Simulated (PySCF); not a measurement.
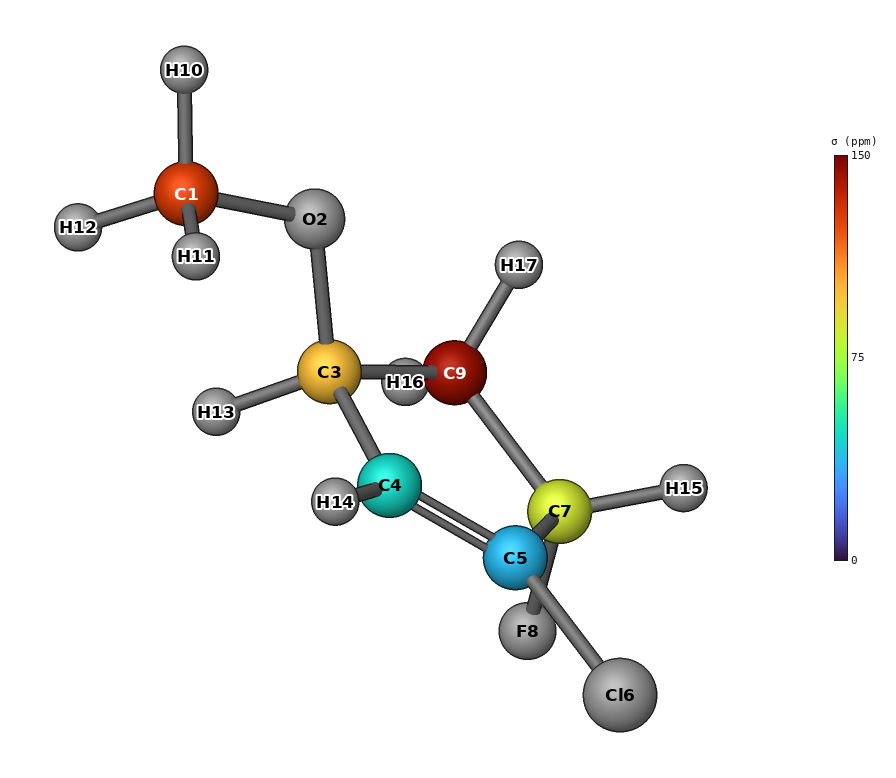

Atoms are coloured by their isotropic NMR shieldings (C only, the others grey). Geometry: an end point of a reaction path computed with GFN2-xTB. Method: GIAO PBE0/pcSseg-1 NMR shielding, non-relativistic, gas phase (PySCF 2.14.0).

**Which C atom is the most shielded (lowest chemical shift)?**

C9 (142.7 ppm).

**Which C atom is the least shielded (highest chemical shift)?**

C5 (36.9 ppm).

**How wide is the range of C shifts?**

105.8 ppm.

List the isotropic NMR shieldings of the C atoms.

```json
{"atom": "C1", "σ (ppm)": "127.4"}
{"atom": "C3", "σ (ppm)": "99.0"}
{"atom": "C4", "σ (ppm)": "45.8"}
{"atom": "C5", "σ (ppm)": "36.9"}
{"atom": "C7", "σ (ppm)": "85.7"}
{"atom": "C9", "σ (ppm)": "142.7"}
```

Cost: the PBE0/pcSseg-1 NMR shielding run behind this (17 atoms in its input) needed 29 s on one thread of Intel Xeon at 2.6 GHz, with a peak memory of 0.92 GiB. The host was shared with other jobs, which can slow a run.
